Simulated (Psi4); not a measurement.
## Run report: CH2F2, polarizability calculation

The run: polarizability calculation of CH2F2. Method and program: SOGGA11/aug-cc-pVDZ, RKS, DKH2 (Psi4 1.11).

The atoms were displaced at random from an optimised geometry.

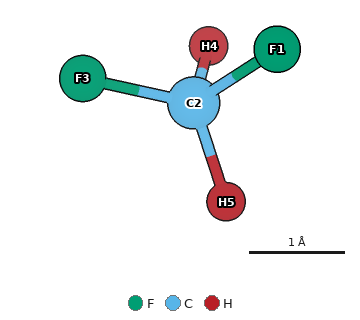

**Figure 1.** The structure (ball-and-stick view, seen at a tilt; atoms are numbered from 1 in the order of the input).

**The input (ch2f2.dat)**
```
memory 1600 MB

molecule {
  0 1
  F
  C 1 r2
  F 2 r3 1 a3
  H 2 r4 3 a4 1 d4
  H 2 r5 4 a5 3 d5

  r2 = 1.381048
  r3 = 1.277817
  a3 = 105.55595
  r4 = 1.071545
  a4 = 107.99757
  d4 = -108.69682
  r5 = 1.096376
  a5 = 115.2333
  d5 = 137.25169
}

set basis aug-cc-pVDZ
set reference rks
set relativistic dkh
set dkh_order 2

result, w = properties('sogga11', properties=['dipole_polarizabilities'], return_wfn=True)
```

Run on 1 thread of Intel Xeon (Sapphire Rapids), 16 GiB of memory available, shared host.

Run as:
```bash
psi4 -n 1 ch2f2.dat ch2f2.out
```

**The program's output**
```
Psi4 1.11 release

   => Loading Basis Set <=

    Name: AUG-CC-PVDZ
    Role: ORBITAL
    Keyword: BASIS

         ---------------------------------------------------------
                                   SCF
                              RKS Reference
                        1 Threads,   1525 MiB Core
         ---------------------------------------------------------

  ==> Geometry <==

    Molecular point group: c1
    Full point group: C1

    Geometry (in Angstrom), charge = 0, multiplicity = 1:

       Center              X                  Y                   Z               Mass
    ------------   -----------------  -----------------  -----------------  -----------------
         F           -0.002234587096     0.429336313938    -1.011194031682    18.998403162730
         C           -0.002234587096     0.429336313938     0.369853968318    12.000000000000
         F           -0.002234587096    -0.801673012933     0.712537966550    18.998403162730
         H            0.963098703815     0.835901666755     0.595785237450     1.007825032230
         H           -0.852243927754     1.070944155745     0.630360842513     1.007825032230

  Running in c1 symmetry.

  Rotational constants: A =      1.64481  B =      0.38019  C =      0.32889 [cm^-1]
  Rotational constants: A =  49310.09461  B =  11397.86708  C =   9859.86203 [MHz]
  Nuclear repulsion =   79.169617490602235

  Charge       = 0
  Multiplicity = 1
  Electrons    = 26
  Nalpha       = 13
  Nbeta        = 13

  ==> Algorithm <==

  SCF Algorithm Type is DF.
  DIIS enabled.
  MOM disabled.
  Fractional occupation disabled.
  Guess Type is SAD.
  Energy threshold   = 1.00e-06
  Density threshold  = 1.00e-06
  Integral threshold = 1.00e-12

  ==> Primary Basis <==

  Basis Set: AUG-CC-PVDZ
    Blend: AUG-CC-PVDZ
    Number of shells: 37
    Number of basis functions: 87
    Number of Cartesian functions: 93
    Spherical Harmonics?: true
    Max angular momentum: 2

  ==> DFT Potential <==

   => LibXC <=

    Version 7.1.2

   => Composite Functional: SOGGA11 <=

   SOGGA11 Exchange-Correlation Functional

    Deriv               =              1
    GGA                 =           TRUE
    Meta                =          FALSE

    Exchange Hybrid     =          FALSE
    MP2 Hybrid          =          FALSE

   => Exchange Functionals <=

    1.0000   XC_GGA_X_SOGGA11

   => Correlation Functionals <=

    1.0000   XC_GGA_C_SOGGA11

   => LibXC Density Thresholds  <==

    XC_GGA_C_SOGGA11:  1.00E-14
    XC_GGA_X_SOGGA11:  1.00E-15

   => Molecular Quadrature <=

    Radial Scheme          =       TREUTLER
    Pruning Scheme         =           NONE
    Nuclear Scheme         =       TREUTLER

    Blocking Scheme        =         OCTREE
    BS radius alpha        =              1
    Pruning alpha          =              1
    Radial Points          =             75
    Spherical Points       =            302
    Total Points           =         110160
    Total Blocks           =            883
    Max Points             =            256
    Max Functions          =             87
    Weights Tolerance      =       1.00E-15

   => Loading Basis Set <=

    Name: (AUG-CC-PVDZ AUX)
    Role: JKFIT
    Keyword: DF_BASIS_SCF

   => Loading Basis Set <=

    Name: (AUG-CC-PVDZ AUX)
    Role: DECON
    Keyword: BASIS_RELATIVISTIC

  ==> Integral Setup <==

  DFHelper Memory: AOs need 0.020 GiB; user supplied 0.848 GiB.
  SCF_SUBTYPE=INCORE selected. In-core MEM_DF algorithm will be used.
  Using in-core AOs.

  ==> MemDFJK: Density-Fitted J/K Matrices <==

    J tasked:                   Yes
    K tasked:                    No
    wK tasked:                   No
    Memory [MiB]:               868
    Algorithm:                 Core
    Schwarz Cutoff:           1E-12
    Mask sparsity (%):       0.0000
    Fitting Condition:        1E-10

   => Auxiliary Basis Set <=

  Basis Set: (AUG-CC-PVDZ AUX)
    Blend: AUG-CC-PVDZ-JKFIT
    Number of shells: 108
    Number of basis functions: 322
    Number of Cartesian functions: 373
    Spherical Harmonics?: true
    Max angular momentum: 3

  Cached 100.0% of DFT collocation blocks in 0.270 [GiB].

    Computing 2-order Douglas-Kroll-Hess integrals.
    Adding Douglas-Kroll-Hess corrections to the potential integrals.
  Minimum eigenvalue in the overlap matrix is 7.1970736346E-04.
  Reciprocal condition number of the overlap matrix is 9.0746841768E-05.
    Using symmetric orthogonalization.

  ==> Pre-Iterations <==

  SCF Guess: Superposition of Atomic Densities via on-the-fly atomic UHF (no occupation information).

   -------------------------
    Irrep   Nso     Nmo
   -------------------------
     A         87      87
   -------------------------
    Total      87      87
   -------------------------

  ==> Iterations <==

                           Total Energy        Delta E     RMS |[F,P]|

   @DF-RKS iter SAD:  -238.88604154066570   -2.38886e+02   0.00000e+00
   @DF-RKS iter   1:  -239.02288796879080   -1.36846e-01   6.25718e-03 DIIS/ADIIS
   @DF-RKS iter   2:  -238.93313984144891    8.97481e-02   8.49963e-03 DIIS/ADIIS
   @DF-RKS iter   3:  -239.14322112768838   -2.10081e-01   1.30232e-03 DIIS/ADIIS
   @DF-RKS iter   4:  -239.14805525286684   -4.83413e-03   4.58129e-04 DIIS/ADIIS
   @DF-RKS iter   5:  -239.14890374797147   -8.48495e-04   2.46032e-04 DIIS/ADIIS
   @DF-RKS iter   6:  -239.14921406522964   -3.10317e-04   1.93428e-04 DIIS/ADIIS
   @DF-RKS iter   7:  -239.14935573190090   -1.41667e-04   1.12105e-04 DIIS/ADIIS
   @DF-RKS iter   8:  -239.14943151088130   -7.57790e-05   3.71761e-05 DIIS
   @DF-RKS iter   9:  -239.14944490534185   -1.33945e-05   1.40723e-05 DIIS
   @DF-RKS iter  10:  -239.14944688838855   -1.98305e-06   1.06715e-05 DIIS
   @DF-RKS iter  11:  -239.14944761974803   -7.31359e-07   4.00477e-06 DIIS
   @DF-RKS iter  12:  -239.14944774253669   -1.22789e-07   1.40882e-06 DIIS
   @DF-RKS iter  13:  -239.14944776971114   -2.71745e-08   5.99711e-07 DIIS
  Energy and wave function converged.

  ==> Post-Iterations <==

   Electrons on quadrature grid:
      Ntotal   =   26.0000139193 ; deviation = 1.392e-05

    Orbital Energies [Eh]
    ---------------------

    Doubly Occupied:

       1A    -24.341646     2A    -24.304121     3A    -10.060325
       4A     -1.180551     5A     -1.085471     6A     -0.639621
       7A     -0.510496     8A     -0.503356     9A     -0.487242
      10A     -0.362018    11A     -0.358955    12A     -0.331748
      13A     -0.286549

    Virtual:

      14A     -0.058790    15A     -0.036143    16A      0.004650
      17A      0.018091    18A      0.045640    19A      0.062683
      20A      0.083511    21A      0.101224    22A      0.133615
      23A      0.184766    24A      0.201167    25A      0.210091
      26A      0.241198    27A      0.256107    28A      0.292680
      29A      0.300876    30A      0.337614    31A      0.357630
      32A      0.376092    33A      0.387916    34A      0.393032
      35A      0.430949    36A      0.438249    37A      0.473983
      38A      0.489648    39A      0.499495    40A      0.516783
      41A      0.604611    42A      0.618991    43A      0.687638
      44A      0.727913    45A      0.831221    46A      0.871693
      47A      1.084726    48A      1.119456    49A      1.128678
      50A      1.243760    51A      1.253836    52A      1.273258
      53A      1.288090    54A      1.347310    55A      1.375000
      56A      1.442521    57A      1.456526    58A      1.463176
      59A      1.506303    60A      1.536778    61A      1.559261
      62A      1.607236    63A      1.657559    64A      1.713175
      65A      1.824273    66A      1.854203    67A      1.923635
      68A      1.965073    69A      1.977379    70A      2.129082
      71A      2.194620    72A      2.332473    73A      2.346646
      74A      2.483838    75A      2.573115    76A      3.006949
      77A      3.170395    78A      4.376317    79A      4.394379
      80A      4.404374    81A      4.425363    82A      4.440547
      83A      4.464523    84A      4.511642    85A      4.518553
      86A      4.548421    87A      4.678528

    Final Occupation by Irrep:
              A
    DOCC [    13 ]
    NA   [    13 ]
    NB   [    13 ]

  @DF-RKS Final Energy:  -239.14944776971114

   => Energetics <=

    Nuclear Repulsion Energy =             79.1696174906022350
    One-Electron Energy =                -488.5867211458282213
    Two-Electron Energy =                 197.4177436027754311
    DFT Exchange-Correlation Energy =     -27.1500877172605541
    Empirical Dispersion Energy =           0.0000000000000000
    VV10 Nonlocal Energy =                  0.0000000000000000
    Total Energy =                       -239.1494477697111449

Computation Completed

Properties will be evaluated at   0.000000,   0.000000,   0.000000 [a0]

Properties computed using the SOGGA11 density matrix

 Multipole Moments:

 ------------------------------------------------------------------------------------
     Multipole            Electronic (a.u.)      Nuclear  (a.u.)        Total (a.u.)
 ------------------------------------------------------------------------------------

 L = 1.  Multiply by 2.5417464519 to convert [e a0] to [Debye]
 Dipole X            :         -0.1144976            0.1081390           -0.0063586
 Dipole Y            :         -1.7296784            2.1388552            0.4091768
 Dipole Z            :         -0.9542532            1.4312130            0.4769598
 Magnitude           :                                                    0.6284558

 ------------------------------------------------------------------------------------

         ---------------------------------------------------------
                       CPSCF Linear Response Solver
         ---------------------------------------------------------

   ==> Requested Responses <==

    Dipole polarizabilities

   ==> Coupled-Perturbed RKS Solver <==

    Maxiter             =         100
    Convergence         =   1.000E-06
    Number of equations =           3
   -----------------------------------------------------
     Iter   Residual RMS      Max RMS  Remain  Time [s]
   -----------------------------------------------------
    Guess      2.735e+00    2.886e+00       3         1
        1      1.100e+00    1.439e+00       3         2
        2      3.580e-01    3.622e-01       3         3
        3      2.288e-01    3.033e-01       3         3
        4      1.320e-01    1.572e-01       3         4
        5      5.761e-02    7.452e-02       3         5
        6      2.514e-02    3.034e-02       3         6
        7      1.456e-02    1.797e-02       3         7
        8      8.079e-03    8.781e-03       3         8
        9      3.157e-03    3.246e-03       3         8
       10      1.343e-03    1.589e-03       3         9
       11      4.914e-04    5.201e-04       3        10
       12      2.015e-04    2.169e-04       3        11
       13      6.775e-05    7.260e-05       3        12
       14      2.324e-05    2.532e-05       3        12
       15      9.153e-06    1.121e-05       3        13
       16      3.225e-06    3.734e-06       3        14
       17      1.239e-06    1.592e-06       2        15
       18      6.100e-07    4.674e-07       0        16
   -----------------------------------------------------

    Solver has converged.

   ==> Response Properties <==

    => Dipole polarizabilities <=

              X          Y          Z
    ----- ---------- ---------- ----------
      X     20.09461    0.03647    0.29414
      Y      0.03647   18.65195    0.13209
      Z      0.29414    0.13209   18.61069

	total time  =         20 seconds =       0.33 minutes

    Psi4 run time: 0:00:20.12
```

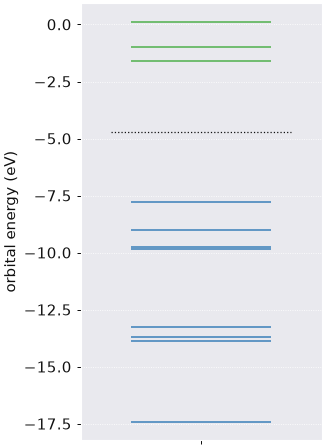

**Figure 2.** Orbital energies near the frontier; the dotted line parts filled from empty levels, and levels within 0.02 eV of each other stand side by side. Highest filled −7.80 eV, lowest empty −1.60 eV, 6.20 eV apart.

**Summary**

| quantity | value |
| --- | --- |
| outcome | converged |
| total energy | −239.149448 hartree |
| basis functions | 87 |
| HOMO | −7.80 eV |
| LUMO | −1.60 eV |
| dipole moment | 1.60 D |
| wall time | 21 s |
| peak memory | 0.51 GiB |
